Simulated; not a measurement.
## Molecular dynamics, with input and output: TaNH$_{4}$OF$_{4}$ (part 1 of 5)

System: TaNH$_{4}$OF$_{4}$.
Method: RKS PBE0/def2-SVP.

It belongs to a series of runs on one base structure; here: dynamics from the highest image of the converged band.

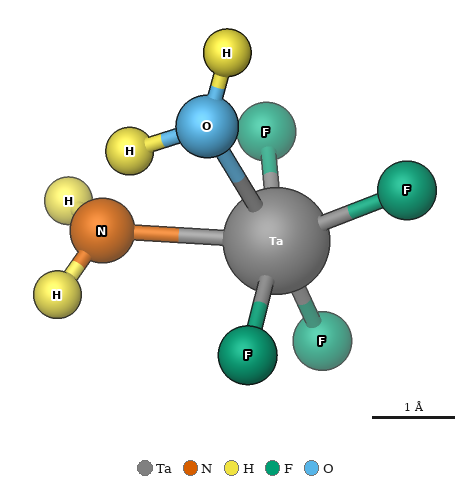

Figure 1. The starting structure (ball-and-stick view, seen at a tilt). Sticks mark near contacts.

**Key numbers**

```json
{"quantity": "outcome", "value": "finished"}
{"quantity": "mean temperature over the second half", "value": "229 K"}
{"quantity": "trajectory", "value": "200 steps, 100 fs"}
{"quantity": "ensemble", "value": "nve"}
{"quantity": "temperature in the input", "value": "100.0 K"}
{"quantity": "time step", "value": "0.5 fs"}
{"quantity": "potential energy (last step)", "value": "−16004.5705 eV"}
{"quantity": "mean-field energy (last step)", "value": "−16004.5705 eV"}
{"quantity": "largest force (length of the vector) (last step)", "value": "1.880 eV/Å"}
{"quantity": "hardware", "value": "4 threads of Arm Neoverse V1, 24 GiB of memory available, shared host"}
{"quantity": "wall time", "value": "11 min (CPU time 40 min)"}
{"quantity": "peak memory", "value": "0.41 GiB"}
```

**Notes**

So short a trajectory is not equilibrated.

**Input file**
```yaml
crystal:
  periodic: [false, false, false]
  atoms:
    - { symbol: Ta, position_ang: [0.039238, -0.129882, 0.149141] }
    - { symbol: "N", position_ang: [2.170527, -0.074368, 0.273679] }
    - { symbol: H, position_ang: [2.601243, 0.458053, 1.028224] }
    - { symbol: H, position_ang: [2.691681, 0.066037, -0.590602] }
    - { symbol: F, position_ang: [0.135474, 0.48531, 1.926364] }
    - { symbol: F, position_ang: [0.416953, -0.605384, -1.642088] }
    - { symbol: F, position_ang: [-0.548733, 1.546672, -0.42913] }
    - { symbol: F, position_ang: [-1.536109, -1.13757, 0.299757] }
    - { symbol: O, position_ang: [0.921887, -1.995331, 0.764316] }
    - { symbol: H, position_ang: [0.759694, -2.902476, 0.485588] }
    - { symbol: H, position_ang: [1.872146, -1.410266, 0.569449] }
basis:
  gaussian: { orbitals: def2-SVP }
hamiltonian:
  xc: pbe0
md:
  timestep: 0.5
  n_steps: 200
  ensemble: nve
  temperature: 100.0
  initial_velocities: maxwell_boltzmann
  seed: 6339
```

Command:
```bash
dft run input.yaml --threads 4 --pin off --max-ram 5120MiB --backend cpu --events-out ev --progress --plain --runs-dir out
```

**The program's output**
```
Engine: dft, aarch64-unknown-linux-gnu
Functional definition: PBE0
  parameter a = 0.25
  parameter kappa = 0.804
  parameter beta = 0.06672455060314922
  exchange = (1 - a)*pbe_x(kappa = kappa, mu = beta*pi^2/3) + a*exact_x
  correlation = pbe_c(beta = beta)
1424 factors; integrals over basis functions are off by at most 3.2e-4 eV
mean field evaluation 1: about -15990.9719 eV, gradient 8.7e1 eV
mean field evaluation 2: about -15942.7943 eV, gradient 1.9e2 eV
mean field evaluation 4: about -16004.2249 eV, gradient 7.7e0 eV
mean field evaluation 8: about -16004.4183 eV, gradient 4.1e-1 eV
mean field evaluation 16: about -16004.4187 eV, gradient 4.2e-4 eV
mean field -16004.41867043 eV, -588.1515379536 hartree, gradient 4.8e-5 eV, S^2 0.000000; 0 other end points of the search recorded, 0 dependent functions left out
the calculation of the forces begins
reference -16004.41872300 eV, -588.1515398856 hartree; 34, 34 occupied and 102, 102 virtual orbitals, 1424 factors
md step     0: t =     0.00 fs  T =   100.0 K  F+E_penalty+E_count = -16004.41867043 eV  E_kin = 0.116334 eV  conserved = -16004.30233643 eV  (30 SCF iters)
these checks for a lower state are left out or cut short: starts, cluster_reference, orbital_swaps, neighbouring_geometries, increment
1424 factors; integrals over basis functions are off by at most 3.2e-4 eV
mean field -16004.41238367 eV, -588.1513069195 hartree, gradient 2.6e-5 eV, S^2 0.000000; 0 other end points of the search recorded, 0 dependent functions left out
the calculation of the forces begins
reference -16004.41243625 eV, -588.1513088519 hartree; 34, 34 occupied and 102, 102 virtual orbitals, 1424 factors
md step     1: t =     0.50 fs  T =    94.8 K  F+E_penalty+E_count = -16004.41238367 eV  E_kin = 0.110264 eV  conserved = -16004.30212012 eV  (33 SCF iters)
[... from here on the SCF iterations and repeated set-up lines of each step are left out, up to the last step ...]
md step     2: t =     1.00 fs  T =    81.6 K  F+E_penalty+E_count = -16004.39656680 eV  E_kin = 0.094905 eV  conserved = -16004.30166180 eV  (33 SCF iters)
md step     3: t =     1.50 fs  T =    66.2 K  F+E_penalty+E_count = -16004.37823671 eV  E_kin = 0.077062 eV  conserved = -16004.30117461 eV  (33 SCF iters)
md step     4: t =     2.00 fs  T =    55.1 K  F+E_penalty+E_count = -16004.36492933 eV  E_kin = 0.064061 eV  conserved = -16004.30086871 eV  (33 SCF iters)
md step     5: t =     2.50 fs  T =    52.1 K  F+E_penalty+E_count = -16004.36141631 eV  E_kin = 0.060559 eV  conserved = -16004.30085778 eV  (33 SCF iters)
md step     6: t =     3.00 fs  T =    57.4 K  F+E_penalty+E_count = -16004.36790708 eV  E_kin = 0.066792 eV  conserved = -16004.30111472 eV  (33 SCF iters)
md step     7: t =     3.50 fs  T =    67.8 K  F+E_penalty+E_count = -16004.38041566 eV  E_kin = 0.078906 eV  conserved = -16004.30150997 eV  (32 SCF iters)
md step     8: t =     4.00 fs  T =    78.1 K  F+E_penalty+E_count = -16004.39275048 eV  E_kin = 0.090860 eV  conserved = -16004.30189045 eV  (33 SCF iters)
md step     9: t =     4.50 fs  T =    83.2 K  F+E_penalty+E_count = -16004.39895756 eV  E_kin = 0.096828 eV  conserved = -16004.30212971 eV  (33 SCF iters)
md step    10: t =     5.00 fs  T =    80.2 K  F+E_penalty+E_count = -16004.39539891 eV  E_kin = 0.093263 eV  conserved = -16004.30213634 eV  (33 SCF iters)
md step    11: t =     5.50 fs  T =    69.1 K  F+E_penalty+E_count = -16004.38220482 eV  E_kin = 0.080333 eV  conserved = -16004.30187219 eV  (33 SCF iters)
md step    12: t =     6.00 fs  T =    53.6 K  F+E_penalty+E_count = -16004.36376305 eV  E_kin = 0.062358 eV  conserved = -16004.30140461 eV  (34 SCF iters)
md step    13: t =     6.50 fs  T =    40.0 K  F+E_penalty+E_count = -16004.34749108 eV  E_kin = 0.046546 eV  conserved = -16004.30094558 eV  (33 SCF iters)
md step    14: t =     7.00 fs  T =    34.1 K  F+E_penalty+E_count = -16004.34048634 eV  E_kin = 0.039715 eV  conserved = -16004.30077108 eV  (34 SCF iters)
md step    15: t =     7.50 fs  T =    38.1 K  F+E_penalty+E_count = -16004.34538582 eV  E_kin = 0.044366 eV  conserved = -16004.30101996 eV  (33 SCF iters)
md step    16: t =     8.00 fs  T =    48.8 K  F+E_penalty+E_count = -16004.35836696 eV  E_kin = 0.056813 eV  conserved = -16004.30155401 eV  (33 SCF iters)
md step    17: t =     8.50 fs  T =    59.5 K  F+E_penalty+E_count = -16004.37124582 eV  E_kin = 0.069199 eV  conserved = -16004.30204681 eV  (33 SCF iters)
md step    18: t =     9.00 fs  T =    63.7 K  F+E_penalty+E_count = -16004.37636738 eV  E_kin = 0.074145 eV  conserved = -16004.30222276 eV  (31 SCF iters)
md step    19: t =     9.50 fs  T =    59.1 K  F+E_penalty+E_count = -16004.37080786 eV  E_kin = 0.068782 eV  conserved = -16004.30202595 eV  (33 SCF iters)
md step    20: t =    10.00 fs  T =    47.9 K  F+E_penalty+E_count = -16004.35732947 eV  E_kin = 0.055716 eV  conserved = -16004.30161347 eV  (33 SCF iters)
md step    21: t =    10.50 fs  T =    35.1 K  F+E_penalty+E_count = -16004.34209060 eV  E_kin = 0.040868 eV  conserved = -16004.30122300 eV  (32 SCF iters)
md step    22: t =    11.00 fs  T =    25.8 K  F+E_penalty+E_count = -16004.33105734 eV  E_kin = 0.030035 eV  conserved = -16004.30102218 eV  (33 SCF iters)
md step    23: t =    11.50 fs  T =    22.6 K  F+E_penalty+E_count = -16004.32738691 eV  E_kin = 0.026349 eV  conserved = -16004.30103837 eV  (34 SCF iters)
md step    24: t =    12.00 fs  T =    25.5 K  F+E_penalty+E_count = -16004.33089301 eV  E_kin = 0.029696 eV  conserved = -16004.30119703 eV  (33 SCF iters)
md step    25: t =    12.50 fs  T =    32.4 K  F+E_penalty+E_count = -16004.33909396 eV  E_kin = 0.037685 eV  conserved = -16004.30140898 eV  (25 SCF iters)
md step    26: t =    13.00 fs  T =    40.4 K  F+E_penalty+E_count = -16004.34859214 eV  E_kin = 0.046972 eV  conserved = -16004.30161998 eV  (34 SCF iters)
md step    27: t =    13.50 fs  T =    46.6 K  F+E_penalty+E_count = -16004.35601691 eV  E_kin = 0.054220 eV  conserved = -16004.30179713 eV  (34 SCF iters)
md step    28: t =    14.00 fs  T =    48.8 K  F+E_penalty+E_count = -16004.35865509 eV  E_kin = 0.056762 eV  conserved = -16004.30189271 eV  (33 SCF iters)
md step    29: t =    14.50 fs  T =    45.9 K  F+E_penalty+E_count = -16004.35523651 eV  E_kin = 0.053396 eV  conserved = -16004.30184016 eV  (33 SCF iters)
md step    30: t =    15.00 fs  T =    38.9 K  F+E_penalty+E_count = -16004.34688892 eV  E_kin = 0.045282 eV  conserved = -16004.30160726 eV  (33 SCF iters)
md step    31: t =    15.50 fs  T =    31.1 K  F+E_penalty+E_count = -16004.33747082 eV  E_kin = 0.036198 eV  conserved = -16004.30127272 eV  (34 SCF iters)
md step    32: t =    16.00 fs  T =    26.8 K  F+E_penalty+E_count = -16004.33223140 eV  E_kin = 0.031198 eV  conserved = -16004.30103311 eV  (34 SCF iters)
md step    33: t =    16.50 fs  T =    29.0 K  F+E_penalty+E_count = -16004.33483564 eV  E_kin = 0.033765 eV  conserved = -16004.30107097 eV  (33 SCF iters)
md step    34: t =    17.00 fs  T =    37.3 K  F+E_penalty+E_count = -16004.34471678 eV  E_kin = 0.043337 eV  conserved = -16004.30138003 eV  (33 SCF iters)
md step    35: t =    17.50 fs  T =    47.7 K  F+E_penalty+E_count = -16004.35721848 eV  E_kin = 0.055472 eV  conserved = -16004.30174682 eV  (33 SCF iters)
md step    36: t =    18.00 fs  T =    55.7 K  F+E_penalty+E_count = -16004.36672834 eV  E_kin = 0.064792 eV  conserved = -16004.30193589 eV  (33 SCF iters)
md step    37: t =    18.50 fs  T =    58.7 K  F+E_penalty+E_count = -16004.37016562 eV  E_kin = 0.068286 eV  conserved = -16004.30187971 eV  (31 SCF iters)
md step    38: t =    19.00 fs  T =    57.1 K  F+E_penalty+E_count = -16004.36808516 eV  E_kin = 0.066398 eV  conserved = -16004.30168683 eV  (33 SCF iters)
md step    39: t =    19.50 fs  T =    53.0 K  F+E_penalty+E_count = -16004.36319503 eV  E_kin = 0.061692 eV  conserved = -16004.30150299 eV  (33 SCF iters)
md step    40: t =    20.00 fs  T =    48.9 K  F+E_penalty+E_count = -16004.35823110 eV  E_kin = 0.056840 eV  conserved = -16004.30139122 eV  (32 SCF iters)
md step    41: t =    20.50 fs  T =    46.1 K  F+E_penalty+E_count = -16004.35494041 eV  E_kin = 0.053609 eV  conserved = -16004.30133190 eV  (33 SCF iters)
md step    42: t =    21.00 fs  T =    45.5 K  F+E_penalty+E_count = -16004.35426799 eV  E_kin = 0.052974 eV  conserved = -16004.30129383 eV  (33 SCF iters)
md step    43: t =    21.50 fs  T =    47.7 K  F+E_penalty+E_count = -16004.35676218 eV  E_kin = 0.055476 eV  conserved = -16004.30128575 eV  (33 SCF iters)
md step    44: t =    22.00 fs  T =    52.5 K  F+E_penalty+E_count = -16004.36245776 eV  E_kin = 0.061113 eV  conserved = -16004.30134511 eV  (33 SCF iters)
md step    45: t =    22.50 fs  T =    59.2 K  F+E_penalty+E_count = -16004.37035978 eV  E_kin = 0.068866 eV  conserved = -16004.30149411 eV  (32 SCF iters)
md step    46: t =    23.00 fs  T =    65.7 K  F+E_penalty+E_count = -16004.37817103 eV  E_kin = 0.076471 eV  conserved = -16004.30169978 eV  (32 SCF iters)
md step    47: t =    23.50 fs  T =    69.6 K  F+E_penalty+E_count = -16004.38284342 eV  E_kin = 0.080975 eV  conserved = -16004.30186840 eV  (33 SCF iters)
md step    48: t =    24.00 fs  T =    68.9 K  F+E_penalty+E_count = -16004.38201146 eV  E_kin = 0.080123 eV  conserved = -16004.30188839 eV  (33 SCF iters)
md step    49: t =    24.50 fs  T =    63.5 K  F+E_penalty+E_count = -16004.37562648 eV  E_kin = 0.073913 eV  conserved = -16004.30171343 eV  (33 SCF iters)
md step    50: t =    25.00 fs  T =    56.0 K  F+E_penalty+E_count = -16004.36655617 eV  E_kin = 0.065128 eV  conserved = -16004.30142836 eV  (33 SCF iters)
md step    51: t =    25.50 fs  T =    49.9 K  F+E_penalty+E_count = -16004.35925041 eV  E_kin = 0.058039 eV  conserved = -16004.30121189 eV  (33 SCF iters)
md step    52: t =    26.00 fs  T =    48.0 K  F+E_penalty+E_count = -16004.35708297 eV  E_kin = 0.055888 eV  conserved = -16004.30119499 eV  (33 SCF iters)
md step    53: t =    26.50 fs  T =    50.8 K  F+E_penalty+E_count = -16004.36040488 eV  E_kin = 0.059049 eV  conserved = -16004.30135602 eV  (33 SCF iters)
md step    54: t =    27.00 fs  T =    56.1 K  F+E_penalty+E_count = -16004.36678932 eV  E_kin = 0.065217 eV  conserved = -16004.30157215 eV  (33 SCF iters)
md step    55: t =    27.50 fs  T =    61.1 K  F+E_penalty+E_count = -16004.37279523 eV  E_kin = 0.071053 eV  conserved = -16004.30174267 eV  (33 SCF iters)
md step    56: t =    28.00 fs  T =    63.4 K  F+E_penalty+E_count = -16004.37553998 eV  E_kin = 0.073709 eV  conserved = -16004.30183055 eV  (31 SCF iters)
md step    57: t =    28.50 fs  T =    61.5 K  F+E_penalty+E_count = -16004.37340943 eV  E_kin = 0.071587 eV  conserved = -16004.30182236 eV  (33 SCF iters)
md step    58: t =    29.00 fs  T =    55.6 K  F+E_penalty+E_count = -16004.36635893 eV  E_kin = 0.064652 eV  conserved = -16004.30170707 eV  (32 SCF iters)
md step    59: t =    29.50 fs  T =    46.9 K  F+E_penalty+E_count = -16004.35608102 eV  E_kin = 0.054581 eV  conserved = -16004.30150047 eV  (33 SCF iters)
md step    60: t =    30.00 fs  T =    38.2 K  F+E_penalty+E_count = -16004.34572526 eV  E_kin = 0.044461 eV  conserved = -16004.30126427 eV  (33 SCF iters)
md step    61: t =    30.50 fs  T =    32.5 K  F+E_penalty+E_count = -16004.33891569 eV  E_kin = 0.037826 eV  conserved = -16004.30109012 eV  (33 SCF iters)
md step    62: t =    31.00 fs  T =    32.0 K  F+E_penalty+E_count = -16004.33831949 eV  E_kin = 0.037259 eV  conserved = -16004.30106057 eV  (33 SCF iters)
md step    63: t =    31.50 fs  T =    37.1 K  F+E_penalty+E_count = -16004.34436489 eV  E_kin = 0.043154 eV  conserved = -16004.30121135 eV  (33 SCF iters)
md step    64: t =    32.00 fs  T =    45.7 K  F+E_penalty+E_count = -16004.35470046 eV  E_kin = 0.053192 eV  conserved = -16004.30150875 eV  (33 SCF iters)
md step    65: t =    32.50 fs  T =    54.1 K  F+E_penalty+E_count = -16004.36477230 eV  E_kin = 0.062929 eV  conserved = -16004.30184282 eV  (33 SCF iters)
md step    66: t =    33.00 fs  T =    58.0 K  F+E_penalty+E_count = -16004.36957395 eV  E_kin = 0.067519 eV  conserved = -16004.30205502 eV  (33 SCF iters)
md step    67: t =    33.50 fs  T =    55.1 K  F+E_penalty+E_count = -16004.36609022 eV  E_kin = 0.064080 eV  conserved = -16004.30201018 eV  (33 SCF iters)
md step    68: t =    34.00 fs  T =    46.1 K  F+E_penalty+E_count = -16004.35529536 eV  E_kin = 0.053602 eV  conserved = -16004.30169381 eV  (33 SCF iters)
md step    69: t =    34.50 fs  T =    35.2 K  F+E_penalty+E_count = -16004.34226234 eV  E_kin = 0.041001 eV  conserved = -16004.30126176 eV  (34 SCF iters)
md step    70: t =    35.00 fs  T =    28.2 K  F+E_penalty+E_count = -16004.33373239 eV  E_kin = 0.032768 eV  conserved = -16004.30096410 eV  (34 SCF iters)
md step    71: t =    35.50 fs  T =    28.7 K  F+E_penalty+E_count = -16004.33432963 eV  E_kin = 0.033355 eV  conserved = -16004.30097501 eV  (34 SCF iters)
md step    72: t =    36.00 fs  T =    36.7 K  F+E_penalty+E_count = -16004.34391840 eV  E_kin = 0.042643 eV  conserved = -16004.30127528 eV  (33 SCF iters)
md step    73: t =    36.50 fs  T =    48.3 K  F+E_penalty+E_count = -16004.35784652 eV  E_kin = 0.056162 eV  conserved = -16004.30168415 eV  (33 SCF iters)
md step    74: t =    37.00 fs  T =    58.2 K  F+E_penalty+E_count = -16004.36966051 eV  E_kin = 0.067671 eV  conserved = -16004.30198916 eV  (33 SCF iters)
md step    75: t =    37.50 fs  T =    62.2 K  F+E_penalty+E_count = -16004.37439192 eV  E_kin = 0.072331 eV  conserved = -16004.30206093 eV  (31 SCF iters)
md step    76: t =    38.00 fs  T =    59.1 K  F+E_penalty+E_count = -16004.37064680 eV  E_kin = 0.068754 eV  conserved = -16004.30189291 eV  (33 SCF iters)
md step    77: t =    38.50 fs  T =    50.9 K  F+E_penalty+E_count = -16004.36081340 eV  E_kin = 0.059240 eV  conserved = -16004.30157386 eV  (33 SCF iters)
md step    78: t =    39.00 fs  T =    41.7 K  F+E_penalty+E_count = -16004.34973677 eV  E_kin = 0.048503 eV  conserved = -16004.30123389 eV  (33 SCF iters)
md step    79: t =    39.50 fs  T =    35.8 K  F+E_penalty+E_count = -16004.34267877 eV  E_kin = 0.041683 eV  conserved = -16004.30099599 eV  (33 SCF iters)
md step    80: t =    40.00 fs  T =    36.4 K  F+E_penalty+E_count = -16004.34334523 eV  E_kin = 0.042400 eV  conserved = -16004.30094540 eV  (33 SCF iters)
md step    81: t =    40.50 fs  T =    44.2 K  F+E_penalty+E_count = -16004.35251389 eV  E_kin = 0.051404 eV  conserved = -16004.30111033 eV  (33 SCF iters)
md step    82: t =    41.00 fs  T =    56.9 K  F+E_penalty+E_count = -16004.36759614 eV  E_kin = 0.066147 eV  conserved = -16004.30144941 eV  (33 SCF iters)
md step    83: t =    41.50 fs  T =    70.1 K  F+E_penalty+E_count = -16004.38334057 eV  E_kin = 0.081495 eV  conserved = -16004.30184597 eV  (33 SCF iters)
md step    84: t =    42.00 fs  T =    78.7 K  F+E_penalty+E_count = -16004.39372117 eV  E_kin = 0.091594 eV  conserved = -16004.30212696 eV  (33 SCF iters)
md step    85: t =    42.50 fs  T =    79.5 K  F+E_penalty+E_count = -16004.39464315 eV  E_kin = 0.092516 eV  conserved = -16004.30212714 eV  (33 SCF iters)
md step    86: t =    43.00 fs  T =    72.7 K  F+E_penalty+E_count = -16004.38640946 eV  E_kin = 0.084612 eV  conserved = -16004.30179720 eV  (33 SCF iters)
md step    87: t =    43.50 fs  T =    62.8 K  F+E_penalty+E_count = -16004.37432373 eV  E_kin = 0.073036 eV  conserved = -16004.30128807 eV  (33 SCF iters)
md step    88: t =    44.00 fs  T =    56.2 K  F+E_penalty+E_count = -16004.36628176 eV  E_kin = 0.065381 eV  conserved = -16004.30090100 eV  (33 SCF iters)
md step    89: t =    44.50 fs  T =    57.9 K  F+E_penalty+E_count = -16004.36821281 eV  E_kin = 0.067330 eV  conserved = -16004.30088320 eV  (34 SCF iters)
md step    90: t =    45.00 fs  T =    68.1 K  F+E_penalty+E_count = -16004.38040432 eV  E_kin = 0.079172 eV  conserved = -16004.30123194 eV  (33 SCF iters)
md step    91: t =    45.50 fs  T =    82.4 K  F+E_penalty+E_count = -16004.39752445 eV  E_kin = 0.095817 eV  conserved = -16004.30170787 eV  (33 SCF iters)
md step    92: t =    46.00 fs  T =    94.7 K  F+E_penalty+E_count = -16004.41216046 eV  E_kin = 0.110124 eV  conserved = -16004.30203670 eV  (33 SCF iters)
md step    93: t =    46.50 fs  T =   100.5 K  F+E_penalty+E_count = -16004.41899450 eV  E_kin = 0.116909 eV  conserved = -16004.30208550 eV  (33 SCF iters)
md step    94: t =    47.00 fs  T =    98.9 K  F+E_penalty+E_count = -16004.41697177 eV  E_kin = 0.115085 eV  conserved = -16004.30188714 eV  (32 SCF iters)
md step    95: t =    47.50 fs  T =    92.3 K  F+E_penalty+E_count = -16004.40894817 eV  E_kin = 0.107385 eV  conserved = -16004.30156349 eV  (33 SCF iters)
md step    96: t =    48.00 fs  T =    84.8 K  F+E_penalty+E_count = -16004.39986556 eV  E_kin = 0.098618 eV  conserved = -16004.30124713 eV  (33 SCF iters)
md step    97: t =    48.50 fs  T =    80.5 K  F+E_penalty+E_count = -16004.39465084 eV  E_kin = 0.093608 eV  conserved = -16004.30104240 eV  (33 SCF iters)
md step    98: t =    49.00 fs  T =    82.1 K  F+E_penalty+E_count = -16004.39651514 eV  E_kin = 0.095503 eV  conserved = -16004.30101210 eV  (33 SCF iters)
md step    99: t =    49.50 fs  T =    90.0 K  F+E_penalty+E_count = -16004.40592732 eV  E_kin = 0.104758 eV  conserved = -16004.30116957 eV  (33 SCF iters)
md step   100: t =    50.00 fs  T =   102.2 K  F+E_penalty+E_count = -16004.42041689 eV  E_kin = 0.118948 eV  conserved = -16004.30146897 eV  (33 SCF iters)
md step   101: t =    50.50 fs  T =   114.8 K  F+E_penalty+E_count = -16004.43534438 eV  E_kin = 0.133541 eV  conserved = -16004.30180312 eV  (33 SCF iters)
md step   102: t =    51.00 fs  T =   123.4 K  F+E_penalty+E_count = -16004.44563061 eV  E_kin = 0.143605 eV  conserved = -16004.30202548 eV  (33 SCF iters)
md step   103: t =    51.50 fs  T =   125.5 K  F+E_penalty+E_count = -16004.44804020 eV  E_kin = 0.146030 eV  conserved = -16004.30201042 eV  (33 SCF iters)
md step   104: t =    52.00 fs  T =   121.5 K  F+E_penalty+E_count = -16004.44305161 eV  E_kin = 0.141314 eV  conserved = -16004.30173810 eV  (33 SCF iters)
md step   105: t =    52.50 fs  T =   114.9 K  F+E_penalty+E_count = -16004.43504870 eV  E_kin = 0.133705 eV  conserved = -16004.30134386 eV  (33 SCF iters)
md step   106: t =    53.00 fs  T =   111.0 K  F+E_penalty+E_count = -16004.43017629 eV  E_kin = 0.129115 eV  conserved = -16004.30106166 eV  (33 SCF iters)
md step   107: t =    53.50 fs  T =   113.2 K  F+E_penalty+E_count = -16004.43279642 eV  E_kin = 0.131732 eV  conserved = -16004.30106421 eV  (33 SCF iters)
md step   108: t =    54.00 fs  T =   121.7 K  F+E_penalty+E_count = -16004.44290908 eV  E_kin = 0.141579 eV  conserved = -16004.30133041 eV  (33 SCF iters)
```
